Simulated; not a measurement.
# MgCl2 (SMILES [Cl][Mg][Cl]) at 6 levels

Wanted: a comparison of 6 runs (UHF/STO-3G, B2PLYP/STO-3G, UPBE/STO-3G, revPBE/STO-3G, UMP2/STO-3G, UCCSD(T)/STO-3G) of MgCl2. 

The results are computed with an electronic-structure code.

41 further runs of the same task are left out: 12 that didn't finish, 29 set aside as unsound or not needed.

**1. The molecule**

MgCl2: 3 atoms, total charge 0, spin state singlet. SMILES: `[Cl][Mg][Cl]`. The Cl3–Mg1 distance was set to 4.238 Å, away from the relaxed value. At this shape a bond of the SMILES string is far longer than usual.

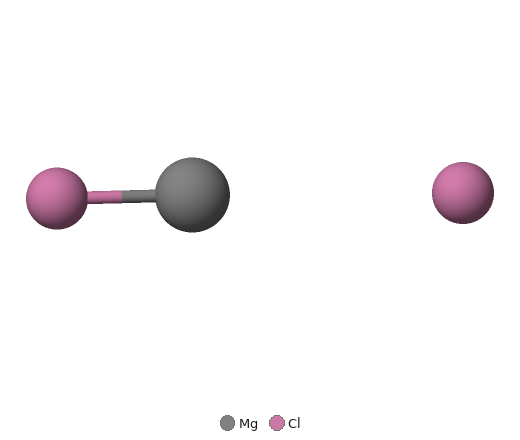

Viewed from a chosen angle; magnesium grey, chlorine pink.

**2. A single-point energy at UHF/STO-3G (run 1)**

The input, molecule.yaml:

```yaml
crystal:
  periodic: [false, false, false]
  atoms:
    - symbol: Mg
      position_ang: [-0.046350, -0.037230, 2.117924]
    - symbol: Cl
      position_ang: [-0.044350, -0.046580, 4.238584]
    - symbol: Cl
      position_ang: [0.022170, 0.023290, -2.119290]
basis:
  gaussian: {orbitals: STO-3G}
magnetization: {spin_polarized: true, initial_magnetization: 0}
hamiltonian: {xc: hf}
accuracy: high
```

The run is started by

```bash
dft run molecule.yaml --threads 1 --pin off --max-ram 2610MiB --events-out events.jsonl --progress --plain --runs-dir runs
```

Log:

```text
Warning: RAYON_NUM_THREADS=1 ignored (pool sized by the plan → 1); use --threads N
Functional definition: HF
  name "HF"
  exchange = exact_x
  correlation = 0
432 factors; integrals over basis functions are off by at most 4.0e-9 eV
mean field evaluation 1: about -30101.4341 eV, gradient 1.2e1 eV
mean field evaluation 2: about -30101.4437 eV, gradient 1.2e1 eV
mean field evaluation 4: about -30102.6140 eV, gradient 6.6e-1 eV
mean field evaluation 8: about -30102.6670 eV, gradient 1.5e-3 eV
mean field evaluation 16: about -30102.6670 eV, gradient 2.0e-4 eV
mean field evaluation 32: about -30103.5285 eV, gradient 1.4e-1 eV
mean field evaluation 64: about -30103.5275 eV, gradient 9.4e-2 eV
mean field evaluation 96: about -30103.1115 eV, gradient 1.6e0 eV
mean field evaluation 128: about -30103.5301 eV, gradient 4.3e-5 eV
mean field evaluation 160: about -30102.5168 eV, gradient 1.3e0 eV
mean field evaluation 192: about -30103.5252 eV, gradient 1.9e-3 eV
mean field -30103.53013089 eV, -1106.2843274046 hartree, gradient 3.2e-8 eV, S^2 1.000834; 4 other end points of the search recorded, 0 dependent functions left out
reference -30103.53013089 eV, -1106.2843274046 hartree; 23, 23 occupied and 4, 4 virtual orbitals, 432 factors
Total energy: -30103.53013089 eV, -1106.2843274046 hartree
```

It took 0.83 s on 1 thread of Arm Neoverse V1, shared host; peak memory 0.094 GiB.

**3. The energy at B2PLYP/STO-3G (run 2)**

The input, job.yaml:

```yaml
crystal:
  periodic: [false, false, false]
  atoms:
    - {symbol: Mg, position_ang: [-0.046350, -0.037230, 2.117924]}
    - {symbol: Cl, position_ang: [-0.044350, -0.046580, 4.238584]}
    - {symbol: Cl, position_ang: [0.022170, 0.023290, -2.119290]}
basis:
  gaussian:
    orbitals: STO-3G
hamiltonian:
  xc: {name: B2PLYP}
correlation:
  frozen_orbitals: {Cl: 5, Mg: 1}
accuracy: high
```

The run is started by

```bash
dft run job.yaml --threads 1 --pin off --max-ram 2610MiB --events-out events.jsonl --progress --plain --runs-dir runs
```

Log:

```text
Warning: RAYON_NUM_THREADS=1 ignored (pool sized by the plan → 1); use --threads N
Functional definition: B2PLYP
  name "B2PLYP"
  parameter a = 0.53
  parameter c = 0.27
  exchange = (1 - a)*b88_x + a*exact_x
  correlation = (1 - c)*lyp_c + c*(mp2_os + mp2_ss)
432 factors; integrals over basis functions are off by at most 4.0e-9 eV
mean field evaluation 1: about -30133.0703 eV, gradient 2.0e1 eV
mean field evaluation 2: about -30133.1004 eV, gradient 2.0e1 eV
mean field evaluation 4: about -30134.5330 eV, gradient 7.9e0 eV
mean field evaluation 8: about -30135.2110 eV, gradient 6.7e0 eV
mean field evaluation 16: about -30135.6301 eV, gradient 7.6e-8 eV
mean field evaluation 32: about -30135.6040 eV, gradient 3.0e-1 eV
mean field -30135.63010524 eV, -1107.4639797039 hartree, gradient 1.3e-8 eV, S^2 0.000000; 4 other end points of the search recorded, 0 dependent functions left out; unrestricted orbitals would lower it
11 core orbitals not correlated: weight in the atoms' cores, before any rotation towards them, 1.000 or more for the frozen orbitals, at most 0.000 for the correlated occupied ones
reference -30135.63012553 eV, -1107.4639804496 hartree; 12, 12 occupied and 4, 4 virtual orbitals, 432 factors
second order -2.82355666 eV of doubles, -0.00000000 eV of singles
Total energy: -30136.39248583 eV, -1107.4919966738 hartree
```

Run time: 3.6 s. Hardware: 1 thread of Arm Neoverse V1, shared host; peak memory 0.11 GiB.

Run 3 isn't shown in full; the table further down has it.

**4. A single-point energy at revPBE/STO-3G (run 4)**

The input, input.yaml:

```yaml
crystal:
  periodic: [false, false, false]
  atoms:
    - symbol: Mg
      position_ang: [-0.046350, -0.037230, 2.117924]
    - symbol: Cl
      position_ang: [-0.044350, -0.046580, 4.238584]
    - symbol: Cl
      position_ang: [0.022170, 0.023290, -2.119290]
basis:
  gaussian: {orbitals: STO-3G}
hamiltonian: {xc: {name: revPBE}}
accuracy: high
```

The run is started by

```bash
dft run input.yaml --threads 1 --pin off --max-ram 2610MiB --events-out events.jsonl --progress --plain --runs-dir runs
```

Log:

```text
Warning: RAYON_NUM_THREADS=1 ignored (pool sized by the plan → 1); use --threads N
Functional definition: revPBE
  name "revPBE"
  parameter kappa = 1.245
  parameter beta = 0.06672455060314922
  exchange = pbe_x(kappa = kappa, mu = beta*pi^2/3)
  correlation = pbe_c(beta = beta)
432 factors; integrals over basis functions are off by at most 4.0e-9 eV
mean field evaluation 1: about -30138.0035 eV, gradient 2.7e1 eV
mean field evaluation 2: about -29847.7921 eV, gradient 5.7e1 eV
mean field evaluation 4: about -30122.4531 eV, gradient 1.4e1 eV
mean field evaluation 8: about -30122.2357 eV, gradient 1.6e1 eV
mean field evaluation 16: about -30142.7521 eV, gradient 9.7e-8 eV
mean field evaluation 32: about -30137.6039 eV, gradient 2.6e1 eV
mean field -30142.75213532 eV, -1107.7257094817 hartree, gradient 9.0e-9 eV, S^2 0.000000; 2 other end points of the search recorded, 0 dependent functions left out
reference -30142.75213781 eV, -1107.7257095732 hartree; 23, 23 occupied and 4, 4 virtual orbitals, 432 factors
Total energy: -30142.75213781 eV, -1107.7257095732 hartree
```

Run time: 1.9 s. Hardware: 1 thread of Arm Neoverse V1, shared host; peak memory 0.1 GiB.

Run 5 isn't shown in full; the table further down has it.

**5. A single-point energy at UCCSD(T)/STO-3G (run 6)**

The input, input.yaml:

```yaml
basis:
  gaussian: {orbitals: STO-3G}
crystal:
  periodic: [false, false, false]
  atoms:
    - {symbol: Mg, position_ang: [-0.046350, -0.037230, 2.117924]}
    - {symbol: Cl, position_ang: [-0.044350, -0.046580, 4.238584]}
    - {symbol: Cl, position_ang: [0.022170, 0.023290, -2.119290]}
magnetization: {spin_polarized: true, initial_magnetization: 0}
correlation: {method: ccsd_t, frozen_orbitals: {Cl: 5, Mg: 1}}
accuracy: high
scf: {omitted_lower_state_checks: [cluster_reference, increment]}
```

The run is started by

```bash
dft run input.yaml --threads 1 --pin off --max-ram 2610MiB --events-out events.jsonl --progress --plain --runs-dir runs
```

Log:

```text
Warning: RAYON_NUM_THREADS=1 ignored (pool sized by the plan → 1); use --threads N
[... 20 lines left out ...]
11 core orbitals not correlated: weight in the atoms' cores, before any rotation towards them, 1.000 or more for the frozen orbitals, at most 0.000 for the correlated occupied ones
[... 154 lines left out ...]
Total energy: -30104.23928409 eV, -1106.3103883041 hartree
Checks for a lower state left out: cluster_reference, increment
```

Wall time 3.9 s (1 thread of Arm Neoverse V1, shared host); peak memory 0.1 GiB.

**6. All runs side by side**

```tsv
run	level	frozen core orbitals	energy (Eh)	⟨S²⟩	wall time
1	UHF/STO-3G	–	-1106.284327	1.001	0.83 s
2	B2PLYP/STO-3G	11	-1107.491997	–	3.6 s
3	UPBE/STO-3G	–	-1107.404181	0.464	12 s
4	revPBE/STO-3G	–	-1107.725710	–	1.9 s
5	UMP2/STO-3G	11	-1106.307150	1.001	2.4 s
6	UCCSD(T)/STO-3G	11	-1106.310388	1.001	3.9 s
```

**7. Outcome**

| quantity | value |
| --- | --- |
| run 6: total energy | -1106.31039 Eh |
| run 6: correlation energy (11 core orbitals frozen) | -26.1 mEh |
| run 6: (T) correction | -0.99 mEh |
| run 6: ⟨S²⟩ of the reference determinant | 1.001 |
| run 6: T1 diagnostic | 0.006 |

**Reading.** Below the UHF energy at the same shape and in the same basis (STO-3G): UMP2 -22.8 mEh; UCCSD(T) -26.1 mEh. Totals of different functionals can't be ranked against each other. In run 2 the log says that unrestricted orbitals would lower the reference, so the values rest on an unstable closed-shell determinant (other closed-shell runs at this shape may share the fault). In runs 1, 2, 3, 4, 5, 6 the basis is minimal, so the values are rough. Spin contamination of the reference: run 1 ⟨S²⟩ = 1.00, run 5 ⟨S²⟩ = 1.00, run 6 ⟨S²⟩ = 1.00, run 3 ⟨S²⟩ = 0.46. Where it is this large, the reference is a mixture of spin states, and values that rest on it are in doubt. All runs together took 24 s, the longest 12 s.
